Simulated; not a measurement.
**CH2O2 (formic acid): CCSD/cc-pVTZ**

Aim: the electronic atomisation energy of CH2O2 (formic acid) at CCSD/cc-pVTZ, from 4 runs. 

Program for the calculation: unnamed code.

49 further runs of the same task are left out: 49 set aside as unsound or not needed.

### Step 1. The molecule

The species is CH2O2 (5 atoms), meant as a singlet with charge 0. SMILES: `O=CO`. The shape is that of a PBE0-D4/def2-TZVP optimisation. This is one conformer, not always the lowest.

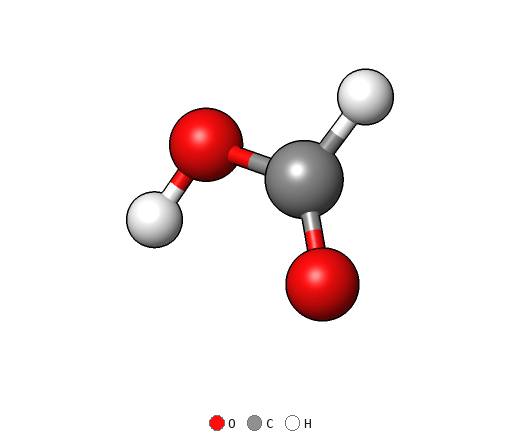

The structure, seen from a chosen angle (oxygen red, carbon grey, hydrogen white).

### Step 2. A single-point energy at CCSD/cc-pVTZ

run.yaml

```yaml
crystal:
  periodic: [false, false, false]
  atoms:
    - symbol: O
      position_ang: [-0.387130, -0.425720, 1.205310]
    - symbol: C
      position_ang: [-0.230880, -0.347230, 0.024010]
    - symbol: O
      position_ang: [0.456980, 0.613310, -0.598030]
    - symbol: H
      position_ang: [-0.631770, -1.055030, -0.715060]
    - symbol: H
      position_ang: [0.792790, 1.214660, 0.083770]
basis:
  gaussian: {orbitals: cc-pVTZ}
scf: {omitted_lower_state_checks: [cluster_reference, increment]}
correlation: {method: ccsd, frozen_orbitals: {C: 1, H: 0, O: 1}}
total_charge: 0
accuracy: high
```

The run is started by

```
$ dft run run.yaml --threads 1 --pin off --max-ram 3480MiB --events-out events.jsonl --progress --plain --runs-dir runs
```

The program printed (excerpt; [...] marks lines left out):

```text
Warning: RAYON_NUM_THREADS=1 ignored (pool sized by the plan → 1); use --threads N
Functional definition: HF
  name "HF"
[...]
2047 factors; integrals over basis functions are off by at most 3.3e-9 eV
[...]
mean field -5138.64823777 eV, -188.8418396373 hartree, gradient 1.5e-8 eV, S^2 0.000000; 0 other end points of the search recorded, 0 dependent functions left out
3 core orbitals not correlated: weight in the atoms' cores, before any rotation towards them, 1.000 or more for the frozen orbitals, at most 0.000 for the correlated occupied ones
reference -5138.64823777 eV, -188.8418396373 hartree; 9, 9 occupied and 106, 106 virtual orbitals, 2047 factors
second order -17.11604167 eV of doubles, -0.00000000 eV of singles
cycle   1  -16.71680892 eV  change    4.0e-1 eV  update   9.9e-2
[...]
cycle  21  -17.24651018 eV  change   -1.5e-9 eV  update   1.3e-9
Total energy: -5155.89474796 eV, -189.4756371964 hartree
Checks for a lower state left out: cluster_reference, increment
```

It took 28 s on 1 thread of Arm Neoverse V2, shared host; peak memory 1.1 GiB.

### Step 3. The C atom

input.yaml

```yaml
crystal:
  periodic: [false, false, false]
  atoms:
    - symbol: C
      position_ang: [0.000000, 0.000000, 0.000000]
basis:
  gaussian:
    orbitals: cc-pVTZ
magnetization:
  spin_polarized: true
  initial_magnetization: 2
correlation:
  method: ccsd
  frozen_orbitals: {C: 1}
accuracy: high
scf:
  omitted_lower_state_checks: [cluster_reference, increment]
```

Run the same way, it converges to -37.77873 Eh (log not shown).

### Step 4. The H atom: a single-point energy at UHF/cc-pVTZ

molecule.yaml

```yaml
crystal:
  periodic: [false, false, false]
  atoms:
    - symbol: H
      position_ang: [0.000000, 0.000000, 0.000000]
basis:
  gaussian: {orbitals: cc-pVTZ}
magnetization: {spin_polarized: true, initial_magnetization: 1}
hamiltonian: {xc: hf}
accuracy: high
```

The run is started by

```
$ dft run molecule.yaml --threads 1 --pin off --max-ram 3480MiB --events-out events.jsonl --progress --plain --runs-dir runs
```

The program printed:

```text
Warning: RAYON_NUM_THREADS=1 ignored (pool sized by the plan → 1); use --threads N
[... 2 set-up lines as earlier in the session ...]
  exchange = exact_x
  correlation = 0
92 factors; integrals over basis functions are off by at most 8.9e-10 eV
mean field evaluation 1: about -13.5529 eV, gradient 1.7e0 eV
mean field evaluation 2: about -13.5529 eV, gradient 1.7e0 eV
mean field evaluation 4: about -13.6007 eV, gradient 2.7e-3 eV
mean field evaluation 8: about -13.6005 eV, gradient 1.7e-11 eV
mean field -13.60051782 eV, -0.4998098113 hartree, gradient 9.2e-10 eV, S^2 0.750000; 0 other end points of the search recorded, 0 dependent functions left out
reference -13.60051782 eV, -0.4998098113 hartree; 1, 0 occupied and 13, 14 virtual orbitals, 92 factors
Total energy: -13.60051782 eV, -0.4998098113 hartree
```

It took 0.04 s on 1 thread of Arm Neoverse V2, shared host.

### Step 5. The O atom, same level

input.yaml

```yaml
crystal:
  periodic: [false, false, false]
  atoms:
    - symbol: O
      position_ang: [0.000000, 0.000000, 0.000000]
basis:
  gaussian: {orbitals: cc-pVTZ}
magnetization: {spin_polarized: true, initial_magnetization: 2}
correlation: {method: ccsd, frozen_orbitals: {O: 1}}
accuracy: high
scf: {omitted_lower_state_checks: [cluster_reference, increment]}
```

Run the same way, it converges to -74.97105 Eh (log not shown).

### Step 6. What came out

Level: CCSD/cc-pVTZ, 3 core orbitals frozen.

| quantity | value |
| --- | --- |
| molecule: total energy | -189.47564 Eh |
| molecule: correlation energy (3 core orbitals frozen) | -633.8 mEh |
| molecule: T1 diagnostic | 0.016 |
| C atom: total energy | -37.77873 Eh |
| C atom: correlation energy (1 core orbital frozen) | -87.2 mEh |
| C atom: ⟨S²⟩ of the reference determinant | 2.009 |
| C atom: T1 diagnostic | 0.008 |
| H atom: total energy | -0.49981 Eh |
| H atom: ⟨S²⟩ | 0.750 |
| O atom: total energy | -74.97105 Eh |
| O atom: correlation energy (1 core orbital frozen) | -159.3 mEh |
| O atom: ⟨S²⟩ of the reference determinant | 2.007 |
| O atom: T1 diagnostic | 0.005 |
| electronic atomisation energy | 20.550 eV |

Taking the molecule apart into free atoms costs 20.55 eV (474 kcal/mol), before zero-point energy and without spin-orbit coupling.
